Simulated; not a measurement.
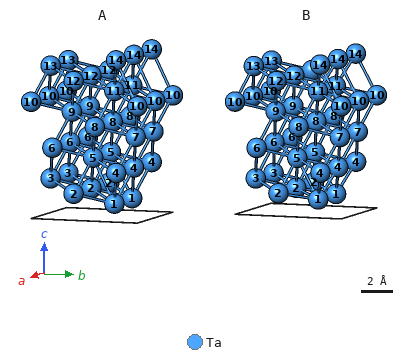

Two geometries of a slab of composition Ta (cut from the Im-3m phase), drawn at one scale. One is the start of a relaxation, the other its converged end. The picture is a ball-and-stick view of the 2 × 1 repeat of the cell, outlined in the plane, without the vacuum, seen slightly off an axis.

Level of theory: DFT PBEsol, scalar-relativistic, plane waves, PAW. Settings: plane-wave cutoff 420 eV; k-point mesh 11 × 5 × 1; occupations gaussian; smearing width 0.1 eV; no spin polarisation; dipole correction; atoms relaxed in a fixed cell; force threshold 0.02 eV/Å; at most 60 steps.

### Which geometry has the lower energy?

Structure B is the relaxed one. The slab is the (2 1 0) face of Ta. After 5 geometry steps the energy has fallen by 0.649 eV per cell of the calculation. Largest force component: 2 eV/Å at the start, 0.012 eV/Å at the end. The largest moves relative to the structure's centre, 0.27 Å, are those of Ta1 and Ta14. Ta1 goes along the normal (+c). The lattice vectors keep their values. Near-neighbour distances that change, for instance: Ta10–Ta14 3.280 → 3.022 Å, Ta11–Ta14 2.841 → 2.663 Å, Ta13–Ta14 2.841 → 2.737 Å, Ta10–Ta12 3.280 → 3.209 Å. Bond angles that change, for instance: Ta2–Ta1–Ta4 109.5° → 117.5°, Ta4–Ta1–Ta4 70.5° → 76.0°, Ta1–Ta2–Ta5 70.5° → 66.2°. Cost: 93 s on 8 threads of AMD EPYC 7B13 (Zen 3), with other jobs on the host, peak memory 3 GiB.
